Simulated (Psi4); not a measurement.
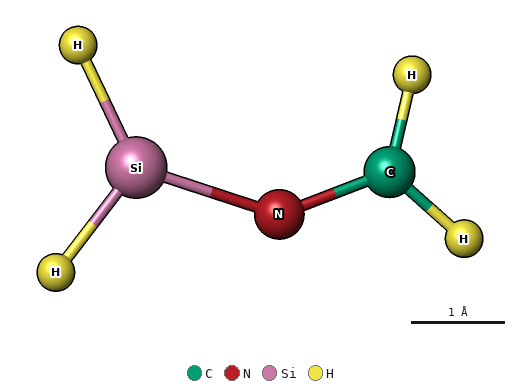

Fig. 1: The structure (ball-and-stick view, seen at an oblique angle). Bond lengths as drawn: C–H 1.08 Å, C–N 1.30 Å, H–Si 1.45 to 1.46 Å and N–Si 1.64 Å.

# Property calculation of CH4NSi

System: CH4NSi, multiplicity 2, SMILES C=N[SiH2].
Method: revTPSSh/6-311G, UKS (Psi4 1.11).

The geometry comes from this level: GFN2-xTB.

The input (calc.py):
```python
import psi4

psi4.set_memory('1600 MB')
psi4.set_num_threads(1)
psi4.set_output_file('ch4nsi.out', False)

mol = psi4.geometry("""
0 2
C     -1.243710    -0.210880    -0.669260
N     -0.016440    -0.432190    -0.308170
Si     1.178680     0.190460     0.630130
H     -1.697610    -0.908750    -1.356980
H     -1.844990     0.624540    -0.331550
H      1.258060     1.367600     1.486690
H      2.366000    -0.630770     0.549130
symmetry c1
""")

psi4.set_options(dict(basis='6-311G', reference='uks', damping_percentage=20, maxiter=50))

result, w = psi4.energy('revtpssh', return_wfn=True)
psi4.oeprop(w, 'WIBERG_LOWDIN_INDICES', 'MULTIPOLE(3)', title='REVTPSSH')
print(f'revtpssh energy: {result:.10f} Eh')
```

Run as:
```bash
python calc.py
```

What the program printed:
```
Psi4 1.11 release

   => Loading Basis Set <=

    Name: 6-311G
    Role: ORBITAL
    Keyword: BASIS

         ---------------------------------------------------------
                                   SCF
                              UKS Reference
                        1 Threads,   1525 MiB Core
         ---------------------------------------------------------

  ==> Geometry <==

    Molecular point group: c1
    Full point group: C1

    Geometry (in Angstrom), charge = 0, multiplicity = 2:

       Center              X                  Y                   Z               Mass
    ------------   -----------------  -----------------  -----------------  -----------------
         C           -1.552325915385    -0.162649718522    -0.766355925999    12.000000000000
         N           -0.325055915385    -0.383959718522    -0.405265925999    14.003074004430
         SI           0.870064084615     0.238690281478     0.533034074001    27.976926534650
         H           -2.006225915385    -0.860519718522    -1.454075925999     1.007825032230
         H           -2.153605915385     0.672770281478    -0.428645925999     1.007825032230
         H            0.949444084615     1.415830281478     1.389594074001     1.007825032230
         H            2.057384084615    -0.582539718522     0.452034074001     1.007825032230

  Running in c1 symmetry.

  Rotational constants: A =      2.37700  B =      0.19223  C =      0.17785 [cm^-1]
  Rotational constants: A =  71260.75777  B =   5763.02597  C =   5331.83481 [MHz]
  Nuclear repulsion =   94.134155473035250

  Charge       = 0
  Multiplicity = 2
  Electrons    = 31
  Nalpha       = 16
  Nbeta        = 15

  ==> Algorithm <==

  SCF Algorithm Type is DF.
  DIIS enabled.
  MOM disabled.
  Fractional occupation disabled.
  Guess Type is SAD.
  Energy threshold   = 1.00e-06
  Density threshold  = 1.00e-06
  Integral threshold = 1.00e-12

  ==> Primary Basis <==

  Basis Set: 6-311G
    Blend: 6-311G
    Number of shells: 37
    Number of basis functions: 59
    Number of Cartesian functions: 59
    Spherical Harmonics?: true
    Max angular momentum: 1

  ==> DFT Potential <==

   => LibXC <=

    Version 7.1.2

   => Composite Functional: REVTPSSH <=

    revTPSSh Hyb-GGA Exchange-Correlation Functional

    Deriv               =              1
    GGA                 =           TRUE
    Meta                =           TRUE

    Exchange Hybrid     =           TRUE
    MP2 Hybrid          =          FALSE

   => Exchange Functionals <=

    0.9000   revised Tao, Perdew, Staroverov & Scuseria

   => Exact (HF) Exchange <=

    0.1000               HF

   => Correlation Functionals <=

    1.0000   revised TPSS correlation

   => LibXC Density Thresholds  <==

    XC_HYB_MGGA_XC_REVTPSSH:  1.00E-15

   => Molecular Quadrature <=

    Radial Scheme          =       TREUTLER
    Pruning Scheme         =           NONE
    Nuclear Scheme         =       TREUTLER

    Blocking Scheme        =         OCTREE
    BS radius alpha        =              1
    Pruning alpha          =              1
    Radial Points          =             75
    Spherical Points       =            302
    Total Points           =         152455
    Total Blocks           =           1193
    Max Points             =            256
    Max Functions          =             58
    Weights Tolerance      =       1.00E-15

   => Loading Basis Set <=

    Name: (6-311G AUX)
    Role: JKFIT
    Keyword: DF_BASIS_SCF

  ==> Integral Setup <==

  DFHelper Memory: AOs need 0.012 GiB; user supplied 0.630 GiB.
  SCF_SUBTYPE=INCORE selected. In-core MEM_DF algorithm will be used.
  Using in-core AOs.

  ==> MemDFJK: Density-Fitted J/K Matrices <==

    J tasked:                   Yes
    K tasked:                   Yes
    wK tasked:                   No
    Memory [MiB]:               644
    Algorithm:                 Core
    Schwarz Cutoff:           1E-12
    Mask sparsity (%):       3.2749
    Fitting Condition:        1E-10

   => Auxiliary Basis Set <=

  Basis Set: (6-311G AUX)
    Blend: CC-PVTZ-JKFIT
    Number of shells: 127
    Number of basis functions: 399
    Number of Cartesian functions: 477
    Spherical Harmonics?: true
    Max angular momentum: 4

  Cached 100.0% of DFT collocation blocks in 0.488 [GiB].

  Minimum eigenvalue in the overlap matrix is 9.2126278469E-03.
  Reciprocal condition number of the overlap matrix is 1.8006206938E-03.
    Using symmetric orthogonalization.

  ==> Pre-Iterations <==

  SCF Guess: Superposition of Atomic Densities via on-the-fly atomic UHF (no occupation information).

   -------------------------
    Irrep   Nso     Nmo
   -------------------------
     A         59      59
   -------------------------
    Total      59      59
   -------------------------

  ==> Iterations <==

                           Total Energy        Delta E     RMS |[F,P]|

   @DF-UKS iter SAD:  -384.09307953453936   -3.84093e+02   0.00000e+00
   @DF-UKS iter   1:  -384.15692986923312   -6.38503e-02   1.47294e-02 DIIS/ADIIS
   @DF-UKS iter   2:  -381.82722501845728    2.32970e+00   3.13401e-02 DIIS/ADIIS/DAMP=20%
   @DF-UKS iter   3:  -383.24501563951316   -1.41779e+00   3.47490e-03 DIIS/ADIIS/DAMP=20%
   @DF-UKS iter   4:  -384.25852918505694   -1.01351e+00   5.91235e-03 DIIS/ADIIS/DAMP=20%
   @DF-UKS iter   5:  -384.41379214213021   -1.55263e-01   3.00457e-03 DIIS/ADIIS/DAMP=20%
   @DF-UKS iter   6:  -384.50193708360484   -8.81449e-02   2.41124e-03 DIIS/ADIIS/DAMP=20%
   @DF-UKS iter   7:  -384.45088624968440    5.10508e-02   4.86592e-04 DIIS/ADIIS/DAMP=20%
   @DF-UKS iter   8:  -384.53925823163343   -8.83720e-02   3.35019e-04 DIIS/ADIIS/DAMP=20%
   @DF-UKS iter   9:  -384.53288706073886    6.37117e-03   1.19694e-04 DIIS/ADIIS/DAMP=20%
   @DF-UKS iter  10:  -384.53909710096184   -6.21004e-03   2.87021e-05 DIIS/DAMP=20%
   @DF-UKS iter  11:  -384.54158796186374   -2.49086e-03   2.66698e-05 DIIS/DAMP=20%
   @DF-UKS iter  12:  -384.54128423509962    3.03727e-04   9.32466e-06 DIIS/DAMP=20%
   @DF-UKS iter  13:  -384.54157243383111   -2.88199e-04   3.06167e-06 DIIS/DAMP=20%
   @DF-UKS iter  14:  -384.54166991553888   -9.74817e-05   2.30250e-06 DIIS/DAMP=20%
   @DF-UKS iter  15:  -384.54169975391608   -2.98384e-05   4.96633e-07 DIIS/DAMP=20%
   @DF-UKS iter  16:  -384.54174261644732   -4.28625e-05   2.75848e-07 DIIS/DAMP=20%
   @DF-UKS iter  17:  -384.54175336009240   -1.07436e-05   1.34558e-07 DIIS/DAMP=20%
   @DF-UKS iter  18:  -384.54175841282023   -5.05273e-06   8.75186e-08 DIIS/DAMP=20%
   @DF-UKS iter  19:  -384.54175915921513   -7.46395e-07   1.84338e-08 DIIS/DAMP=20%
  Energy and wave function converged.

  ==> Post-Iterations <==

   Electrons on quadrature grid:
      Nalpha   =   15.9999998016 ; deviation = -1.984e-07
      Nbeta    =   15.0000014541 ; deviation = 1.454e-06
      Ntotal   =   31.0000012557 ; deviation = 1.256e-06

   @Spin Contamination Metric:   2.233993048E-02
   @S^2 Expected:                7.500000000E-01
   @S^2 Observed:                7.723399305E-01
   @S   Expected:                5.000000000E-01
   @S   Observed:                5.000000000E-01

    Orbital Energies [Eh]
    ---------------------

    Alpha Occupied:

       1A    -66.038224     2A    -14.268925     3A    -10.185997
       4A     -5.254001     5A     -3.589645     6A     -3.586489
       7A     -3.584726     8A     -0.880870     9A     -0.639430
      10A     -0.524582    11A     -0.455639    12A     -0.428625
      13A     -0.362413    14A     -0.345339    15A     -0.224904
      16A     -0.183732

    Alpha Virtual:

      17A     -0.031086    18A      0.001125    19A      0.042402
      20A      0.079245    21A      0.106508    22A      0.149986
      23A      0.157886    24A      0.166041    25A      0.166936
      26A      0.256151    27A      0.295451    28A      0.351270
      29A      0.382965    30A      0.408023    31A      0.420502
      32A      0.488758    33A      0.593277    34A      0.646690
      35A      0.686983    36A      0.687577    37A      0.820718
      38A      0.945478    39A      1.092889    40A      1.111103
      41A      1.128345    42A      1.168699    43A      2.268544
      44A      2.341309    45A      2.468177    46A      2.536589
      47A      2.587173    48A      2.897930    49A      3.035600
      50A      3.741543    51A      3.861552    52A      4.044299
      53A      5.303539    54A     11.228762    55A     11.262643
      56A     11.334496    57A     23.594123    58A     35.673957
      59A    141.380476

    Beta Occupied:

       1A    -66.035464     2A    -14.272509     3A    -10.178870
       4A     -5.251001     5A     -3.584298     6A     -3.582438
       7A     -3.580677     8A     -0.880230     9A     -0.625893
      10A     -0.512486    11A     -0.451451    12A     -0.425095
      13A     -0.360678    14A     -0.332114    15A     -0.227953

    Beta Virtual:

      16A     -0.101280    17A     -0.006437    18A      0.020770
      19A      0.052524    20A      0.085991    21A      0.109579
      22A      0.155595    23A      0.162014    24A      0.175680
      25A      0.190606    26A      0.262498    27A      0.306439
      28A      0.365506    29A      0.390086    30A      0.418243
      31A      0.447710    32A      0.496314    33A      0.603592
      34A      0.659013    35A      0.683351    36A      0.704983
      37A      0.821325    38A      0.953553    39A      1.099467
      40A      1.135861    41A      1.140844    42A      1.186651
      43A      2.291858    44A      2.362235    45A      2.493932
      46A      2.562354    47A      2.621472    48A      2.917528
      49A      3.061089    50A      3.732285    51A      3.857306
      52A      4.044070    53A      5.314541    54A     11.240695
      55A     11.269239    56A     11.340334    57A     23.604934
      58A     35.669113    59A    141.385208

    Final Occupation by Irrep:
              A
    DOCC [    15 ]
    SOCC [     1 ]
    NA   [    16 ]
    NB   [    15 ]

  @DF-UKS Final Energy:  -384.54175915921513

   => Energetics <=

    Nuclear Repulsion Energy =             94.1341554730352499
    One-Electron Energy =                -715.3609714885589028
    Two-Electron Energy =                 267.9553625559945544
    DFT Exchange-Correlation Energy =     -31.2703056996859736
    Empirical Dispersion Energy =           0.0000000000000000
    VV10 Nonlocal Energy =                  0.0000000000000000
    Total Energy =                       -384.5417591592151325

  UHF NO Occupations:
  HONO-2 :   14  A 1.9985547
  HONO-1 :   15  A 1.9910806
  HONO-0 :   16  A 1.0000000
  LUNO+0 :   17  A 0.0089194
  LUNO+1 :   18  A 0.0014453
  LUNO+2 :   19  A 0.0003160
  LUNO+3 :   20  A 0.0002659

Computation Completed

Properties will be evaluated at   0.000000,   0.000000,   0.000000 [a0]

Properties computed using the SCF density matrix

 Multipole Moments:

 ------------------------------------------------------------------------------------
     Multipole            Electronic (a.u.)      Nuclear  (a.u.)        Total (a.u.)
 ------------------------------------------------------------------------------------

 L = 1.  Multiply by 2.5417464519 to convert [e a0] to [Debye]
 Dipole X            :          0.7658821           -1.0609931           -0.2951110
 Dipole Y            :         -0.1167937            0.6114941            0.4947003
 Dipole Z            :          0.2476095           -0.0257262            0.2218834
 Magnitude           :                                                    0.6172934

 ------------------------------------------------------------------------------------

	total time  =         14 seconds =       0.23 minutes

Properties will be evaluated at   0.000000,   0.000000,   0.000000 [a0]

Properties computed using the REVTPSSH density matrix

 Multipole Moments:

 ------------------------------------------------------------------------------------
     Multipole            Electronic (a.u.)      Nuclear  (a.u.)        Total (a.u.)
 ------------------------------------------------------------------------------------

 L = 1.  Multiply by 2.5417464519 to convert [e a0] to [Debye]
 Dipole X            :          0.7658821           -1.0609931           -0.2951110
 Dipole Y            :         -0.1167937            0.6114941            0.4947003
 Dipole Z            :          0.2476095           -0.0257262            0.2218834
 Magnitude           :                                                    0.6172934

 L = 2.  Multiply by 1.3450342976 to convert [e a0^2] to [Debye ang]
 Quadrupole XX       :       -159.1411780          141.3903100          -17.7508680
 Quadrupole XY       :        -20.2869786           20.4239600            0.1369815
 Quadrupole XZ       :        -72.6038336           73.7155830            1.1117494
 Quadrupole YY       :        -40.3754925           19.7314534          -20.6440391
 Quadrupole YZ       :        -22.7239144           22.4453176           -0.2785968
 Quadrupole ZZ       :        -66.6100448           46.7260509          -19.8839939
 Traceless XX        :        -70.4322729           72.1077052            1.6754323
 Traceless YY        :         48.3334126          -49.5511514           -1.2177387
 Traceless ZZ        :         22.0988603          -22.5565539           -0.4576936

 L = 3.  Multiply by 0.7117614979 to convert [e a0^3] to [Debye ang^2]
 Octupole XXX        :        139.0960232         -148.2090021           -9.1129789
 Octupole XXY        :         10.8764543          -11.0582803           -0.1818261
 Octupole XXZ        :         66.4380735          -70.2189878           -3.7809144
 Octupole XYY        :         -4.4473823            1.7085460           -2.7388363
 Octupole XYZ        :          1.8794369           -3.5651922           -1.6857553
 Octupole XZZ        :         29.3158680          -32.1672820           -2.8514141
 Octupole YYY        :        -15.7903260           14.0100958           -1.7802301
 Octupole YYZ        :        -12.2968039           10.4834620           -1.8133419
 Octupole YZZ        :         -7.8971766            5.7627564           -2.1344202
 Octupole ZZZ        :          6.1356664           -9.6074123           -3.4717459

 ------------------------------------------------------------------------------------

  Wiberg Bond Indices using Orthogonal Lowdin Orbitals:

  Total Bond Index:
  Irrep: 1 Size: 7 x 7

                 1                   2                   3                   4                   5

    1     0.00000000000000     1.86759744828459     0.22739298993710     0.92625092271576     0.92185583283325
    2     1.86759744828459     0.00000000000000     1.28491158431053     0.06056853251794     0.06488940366551
    3     0.22739298993710     1.28491158431053     0.00000000000000     0.02368607633506     0.01624185232510
    4     0.92625092271576     0.06056853251794     0.02368607633506     0.00000000000000     0.01987248628975
    5     0.92185583283325     0.06488940366551     0.01624185232510     0.01987248628975     0.00000000000000
    6     0.00337099132350     0.08052691113413     0.88479474910149     0.00303776502456     0.00576223613286
    7     0.00831818530979     0.04247928651782     0.93790253888793     0.00011942830404     0.00045802092291

                 6                   7

    1     0.00337099132350     0.00831818530979
    2     0.08052691113413     0.04247928651782
    3     0.88479474910149     0.93790253888793
    4     0.00303776502456     0.00011942830404
    5     0.00576223613286     0.00045802092291
    6     0.00000000000000     0.03213738825793
    7     0.03213738825793     0.00000000000000

  Alpha Contribution:
  Irrep: 1 Size: 7 x 7

                 1                   2                   3                   4                   5

    1     0.00000000000000     0.92338971787249     0.15347986211614     0.46157153113689     0.45990710900482
    2     0.92338971787249     0.00000000000000     0.68422331585199     0.02975055973147     0.03232051592421
    3     0.15347986211614     0.68422331585199     0.00000000000000     0.01243583885580     0.00805373132440
    4     0.46157153113689     0.02975055973147     0.01243583885580     0.00000000000000     0.01004878642924
    5     0.45990710900482     0.03232051592421     0.00805373132440     0.01004878642924     0.00000000000000
    6     0.00164640920748     0.04385525778216     0.44023918591711     0.00175170842534     0.00319647474462
    7     0.00434822949956     0.02149141437877     0.47095660844438     0.00005766186433     0.00023108846847

                 6                   7

    1     0.00164640920748     0.00434822949956
    2     0.04385525778216     0.02149141437877
    3     0.44023918591711     0.47095660844438
    4     0.00175170842534     0.00005766186433
    5     0.00319647474462     0.00023108846847
    6     0.00000000000000     0.01758508211578
    7     0.01758508211578     0.00000000000000

  Beta Contribution:
  Irrep: 1 Size: 7 x 7

                 1                   2                   3                   4                   5

    1     0.00000000000000     0.94420773041210     0.07391312782096     0.46467939157888     0.46194872382842
    2     0.94420773041210     0.00000000000000     0.60068826845854     0.03081797278647     0.03256888774130
    3     0.07391312782096     0.60068826845854     0.00000000000000     0.01125023747926     0.00818812100070
    4     0.46467939157888     0.03081797278647     0.01125023747926     0.00000000000000     0.00982369986051
    5     0.46194872382842     0.03256888774130     0.00818812100070     0.00982369986051     0.00000000000000
    6     0.00172458211603     0.03667165335197     0.44455556318438     0.00128605659922     0.00256576138823
    7     0.00396995581022     0.02098787213906     0.46694593044355     0.00006176643971     0.00022693245444

                 6                   7

    1     0.00172458211603     0.00396995581022
    2     0.03667165335197     0.02098787213906
    3     0.44455556318438     0.46694593044355
    4     0.00128605659922     0.00006176643971
    5     0.00256576138823     0.00022693245444
    6     0.00000000000000     0.01455230614214
    7     0.01455230614214     0.00000000000000

  Atomic Valences:

 #  #
 Irrep: 1
      1:    3.954786370403993
      2:    3.400973166430519
      3:    3.374929790897210
      4:    1.033535211187115
      5:    1.029079832169378
      6:    1.009630040974471
      7:    1.021414848200416
```

Results in brief:

```csv
quantity,value
outcome,converged
total energy,−384.541759 hartree
basis functions,59
⟨S²⟩,0.772
dipole moment,1.57 D
hardware,"1 thread of AMD EPYC (Zen 5), 16 GiB of memory available, shared host"
wall time,15 s
peak memory,0.72 GiB
```

Remarks:

Settings chosen away from the usual ones: damping_percentage set to 20.
